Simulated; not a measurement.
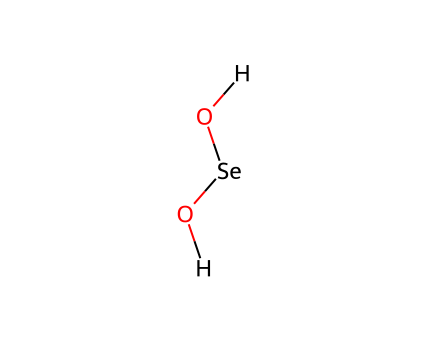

The drawing above gives the connectivity. Computed geometry: PBE0-D4/def2-TZVP optimisation. No frequency run is at hand to confirm it as a minimum.

Describe the 3D structure.

Formula H2O2Se. Its SMILES string is `O[Se]O`. This geometry has C2 symmetry. Coordination: 2 O bent; 1 Se bent.

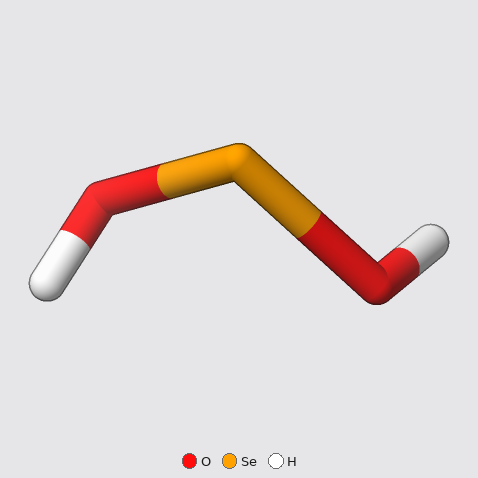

Time and hardware: the PBE0-D4/def2-TZVP relaxation behind this (5 atoms in its input) needed 13 s (wall time) on 2 threads of Arm Neoverse V2. The host was shared with other jobs. The program was a development build.
